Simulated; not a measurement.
# A bilayer of two SiSeS sheets of the 1T type, the upper one turned upside down (mirrored in its plane): a line through a two-coordinate scan

One line of a two-coordinate grid on a bilayer of two SiSeS sheets of the 1T type, the upper one turned upside down (mirrored in its plane) (6 atoms in the cell): distance between the facing planes of atoms is varied, at slide of the upper layer along the long diagonal of the hexagonal surface cell, from S5 above S2 = 1.30 Å.

Program: an electronic-structure code. Level of theory: DFT PBE+D3(BJ), scalar-relativistic, plane waves, PAW. These are calculated values, not measurements.

3 further runs of the same task are left out: 1 that didn't finish, 2 set aside as unsound or not needed.

## (1) The starting structure

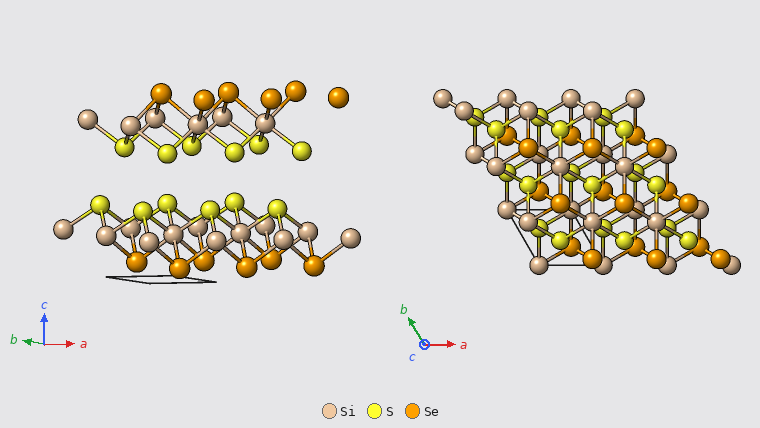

The starting structure, seen from the side (left, normal up) and from above (right) (silicon light orange, sulfur yellow, selenium orange; 3×3 surface cells (two deep in side views), with atoms on the cell's edges repeated; the outline under the slab is one cell, and the vacuum is left out).

Structure file:

```cif
data_structure
_symmetry_space_group_name_H-M 'P 1'
_symmetry_Int_Tables_number 1
_cell_length_a 3.3749
_cell_length_b 3.3749
_cell_length_c 23.0209
_cell_angle_alpha 90.000
_cell_angle_beta 90.000
_cell_angle_gamma 120.000
_cell_volume 227.08
loop_
_atom_site_label
_atom_site_type_symbol
_atom_site_fract_x
_atom_site_fract_y
_atom_site_fract_z
_atom_site_occupancy
Si1 Si 0.00000 0.00000 0.25876 1
S1 S 0.33333 0.66667 0.31538 1
Se1 Se 0.66667 0.33333 0.19547 1
Si2 Si 0.22222 0.77778 0.49972 1
S2 S 0.55556 0.44444 0.44310 1
Se2 Se 0.88889 0.11111 0.56300 1
```

This is the geometry of the first run shown, built on a cell relaxed beforehand with the same method.

## (2) The scan

Atoms count from 1 in the order of the input.

The upper layer of a bilayer is slid along a line and lifted, both layers rigid.

First coordinate, slide of the upper layer along the long diagonal of the hexagonal surface cell, from S5 above S2: 9 values from 0.00 to 5.20 Å, periodic. Second coordinate, distance between the facing planes of atoms: 6 values from 2.94 to 4.74 Å.

Nothing else is relaxed. Energies count from the two layers apart. Points are written as (first, second).

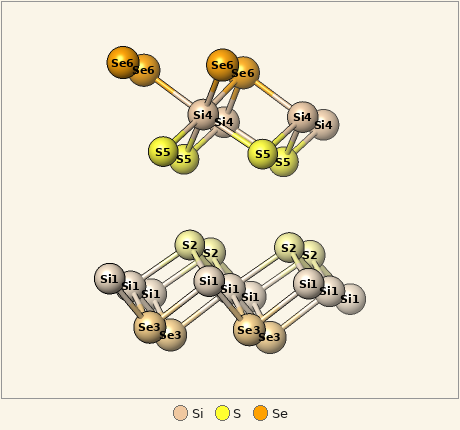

The geometry at (1.30 Å, 2.94 Å).

## (3) The run at (1.30 Å, 2.94 Å)

The cell repeats along c, and a dipole correction in the vacuum removes the field between the copies.

Input file input.yaml:

```yaml
crystal:
  lattice:
    - [3.3749372877, 0.0, 0.0]
    - [-1.6874686438, 2.9227814273, 0.0]
    - [0.0, 0.0, 23.0208509056]
  atoms:
    - { symbol: Si, position: [0.0, 0.0, 0.2587628958] }
    - { symbol: S, position: [0.3333333333, 0.6666666667, 0.3153847563] }
    - { symbol: Se, position: [0.6666666667, 0.3333333333, 0.1954749639] }
    - { symbol: Si, position: [0.2222222222, -0.2222222222, 0.4997169265] }
    - { symbol: S, position: [0.5555555556, 0.4444444444, 0.4430950661] }
    - { symbol: Se, position: [0.8888888889, 0.1111111111, 0.5630048585] }
basis:
  ecutwfc: 420
kpoints:
  mp_grid: { grid: [9, 9, 1] }
hamiltonian:
  xc: pbe
  dispersion: d3bj
scf:
  occupations: { method: gaussian, width: 0.05 }
output:
  forces: true
  eigenvalues: true
  write_density: true
  write_potential: true
  elf: true
  volumetric_format: npy
efield:
  axis: 3
  dipole_correction: true
  ramp_width: 0.04
```

Launch:

```bash
> dft run input.yaml --threads 1 --pin off --max-ram 3072MiB --backend cpu --events-out ev --progress --plain --runs-dir out
```

The program printed (excerpt; [...] marks lines left out):

```text
Warning: RAYON_NUM_THREADS=1 ignored (pool sized by the plan → 1); use --threads N
[...]
Pseudopotentials: kind: paw
Pseudopotential: Si, paw, valence charge 4, recommended cutoff 420 eV (normal), Si.paw
Pseudopotential: S, paw, valence charge 6, recommended cutoff 420 eV (normal), S.paw
Pseudopotential: Se, paw, valence charge 16, recommended cutoff 420 eV (normal), Se.paw
Functional definition: PBE
[...]
Crystal: 6 atoms, lattice volume = 227.082 Å³
Basis set: ecut = 420 eV, 4481 PW (Γ), exchange–correlation on 48×48×320 points (8 copies of the dense FFT grid, shifted against one another)
Bands: 32, of which v1, the nominal top of the filled ones, is band 26 counted from 1 (25 counted from 0)
Symmetry: 2 space group operations
Space group: Cm (ITA 8), of the structure as read, at distance tolerance 6.1e-5 Å
k-points: 25 of 81 (time reversal used)
[...]
SCF iter   1: F=—  HF=-14018.127454 eV  |F-HF|=—  |Δ(HF+E_count)|=         —  Δρ=2.18e-3  dr2=1.02e-1  ethr=1.77e-3  p=0.001 e·Å  D=5.88e-4 V/Å  ΔV_dip=-0.01 eV  dr2_dipole=2.38e-8  V_vac-E_F(+/−)=5.09/5.10 eV  ⟨swp⟩=10.2  Hψ=4588  notcnv=0
[...]
SCF iter  10: F=-14018.116843 eV  HF=-14018.116843 eV  |F-HF|=1.17e-8  |Δ(HF+E_count)|=   1.93e-7  Δρ=2.14e-6  dr2=1.75e-8  ethr=1.92e-10  p=0.001 e·Å  D=9.55e-4 V/Å  ΔV_dip=-0.02 eV  dr2_dipole=2.67e-10  V_vac-E_F(+/−)=5.26/5.28 eV  ⟨swp⟩=18.6  Hψ=6981  notcnv=0
[...]
SCF converged after 10 iterations
Free energy (F): -14018.116843 eV
[...]
E sigma→0 (E₀):  -14018.116843 eV
Fermi energy:    1.534286 eV
Dipole field:    D = 0.000935 V/Å  (p = 0.001173 e·Å, saw-weighted, corrected)
Work function:   Φ+ = 5.2566 eV   Φ− = 5.2781 eV
Levels:          The Fermi level and band energies are counted from a zero that moves with the ramp; work functions are not
[...]
--- Forces (eV/Å), atoms counted from 1 ---
  atom   1  Si     0.03770321    -0.02176796    -0.00776903
  atom   2  S     -0.18251236     0.10537356    -0.19352730
  atom   3  Se     0.00031628    -0.00018261     0.00085974
  atom   4  Si    -0.01656828     0.00956570     0.01858754
  atom   5  S      0.14224216    -0.08212355     0.20142394
  atom   6  Se     0.01881715    -0.01086408    -0.01956495
[...]
--- Band table (eV; the first three rows and the last of 25) ---
[...]
```

Wall time 61 s (1 thread of Intel Xeon at 2.50GHz (Skylake/Cascade Lake), shared host); peak memory 0.49 GiB.

From the log: gap on the mesh 0.59 eV (a mesh can miss band crossings, so it may be none).

Axes a, b and c in the maps are those of this run's conventional cell (a, b, c = 5.846, 3.375, 23.021 Å).

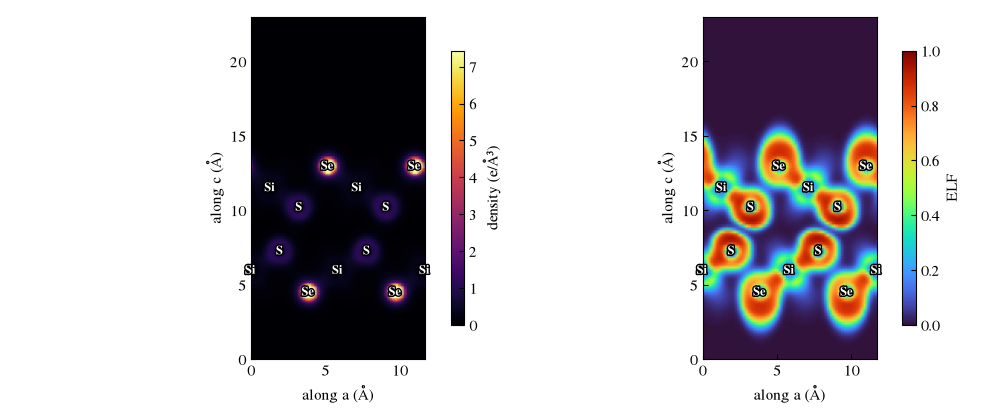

Density (left) and ELF (right) in a lattice plane of the grid's cell (edges 5.85 and 23.02 Å, at 0.000 of the third edge), which holds Si and S and Se. Only atoms in the plane are labelled; the density scale stops at 7.43 e/Å³. Both are smooth fields of the valence electrons: close to the nuclei they are not physical.

Maxima of ELF outside the ion cores: 0.95 in the shell around S, 0.9 Å from S; 0.90 on the S–Si line, 0.8 Å from S; 0.89 beside Se, off the lines to its neighbours, 0.9 Å from Se.

That is −236 mJ/m² from the zero.

## (4) Point (1.30 Å, 3.21 Å)

Input file input.yaml:

```yaml
crystal:
  lattice:
    - [3.3749372877, 0.0, 0.0]
    - [-1.6874686438, 2.9227814273, 0.0]
    - [0.0, 0.0, 23.0208509056]
  atoms:
    - { symbol: Si, position: [0.0, 0.0, 0.2587628958] }
    - { symbol: S, position: [0.3333333333, 0.6666666667, 0.3153847563] }
    - { symbol: Se, position: [0.6666666667, 0.3333333333, 0.1954749639] }
    - { symbol: Si, position: [0.2222222222, -0.2222222222, 0.5114454244] }
    - { symbol: S, position: [0.5555555556, 0.4444444444, 0.4548235639] }
    - { symbol: Se, position: [0.8888888889, 0.1111111111, 0.5747333563] }
basis:
  ecutwfc: 420
kpoints:
  mp_grid: { grid: [9, 9, 1] }
hamiltonian:
  xc: pbe
  dispersion: d3bj
scf:
  occupations: { method: gaussian, width: 0.05 }
output:
  forces: true
  eigenvalues: true
efield:
  axis: 3
  dipole_correction: true
  ramp_width: 0.04
```

Launch:

```bash
> dft run input.yaml --threads 1 --pin off --max-ram 3072MiB --backend cpu --events-out ev --progress --plain --runs-dir out
```

The program printed (excerpt; [...] marks lines left out):

```text
Warning: RAYON_NUM_THREADS=1 ignored (pool sized by the plan → 1); use --threads N
[...]
Pseudopotentials: kind: paw
Pseudopotential: Si, paw, valence charge 4, recommended cutoff 420 eV (normal), Si.paw
Pseudopotential: S, paw, valence charge 6, recommended cutoff 420 eV (normal), S.paw
Pseudopotential: Se, paw, valence charge 16, recommended cutoff 420 eV (normal), Se.paw
Functional definition: PBE
[...]
Crystal: 6 atoms, lattice volume = 227.082 Å³
Basis set: ecut = 420 eV, 4481 PW (Γ), exchange–correlation on 48×48×320 points (8 copies of the dense FFT grid, shifted against one another)
Bands: 32, of which v1, the nominal top of the filled ones, is band 26 counted from 1 (25 counted from 0)
Symmetry: 2 space group operations
Space group: Cm (ITA 8), of the structure as read, at distance tolerance 6.1e-5 Å
k-points: 25 of 81 (time reversal used)
[...]
SCF iter  10: F=-14018.145508 eV  HF=-14018.145508 eV  |F-HF|=9.86e-9  |Δ(HF+E_count)|=   1.67e-8  Δρ=1.85e-6  dr2=1.73e-8  ethr=1.92e-10  p=0.001 e·Å  D=4.46e-4 V/Å  ΔV_dip=-0.01 eV  dr2_dipole=2.18e-11  V_vac-E_F(+/−)=5.24/5.25 eV  ⟨swp⟩=5.9  Hψ=3062  notcnv=0
[...]
SCF converged after 10 iterations
Free energy (F): -14018.145508 eV
[...]
E sigma→0 (E₀):  -14018.145508 eV
Fermi energy:    1.543812 eV
Dipole field:    D = 0.000440 V/Å  (p = 0.000552 e·Å, saw-weighted, corrected)
Work function:   Φ+ = 5.2448 eV   Φ− = 5.2549 eV
Levels:          The Fermi level and band energies are counted from a zero that moves with the ramp; work functions are not
[...]
--- Forces (eV/Å), atoms counted from 1 ---
  atom   1  Si     0.01876622    -0.01083468     0.01321596
  atom   2  S     -0.08504209     0.04909908    -0.05103011
  atom   3  Se    -0.00044702     0.00025809     0.00630703
  atom   4  Si    -0.00865886     0.00499920    -0.01011376
  atom   5  S      0.06620205    -0.03822177     0.05712959
  atom   6  Se     0.00917995    -0.00530005    -0.01550511
[...]
--- Band table (eV; the first three rows and the last of 25) ---
[...]
```

Wall time 51 s (1 thread of Intel Xeon at 2.50GHz (Skylake/Cascade Lake), shared host); peak memory 0.49 GiB.

This gives gap on the mesh 0.62 eV (a mesh can miss band crossings, so it may be none).

On the map this point reads −282 mJ/m².

(Part 1 of 2 ends here.)
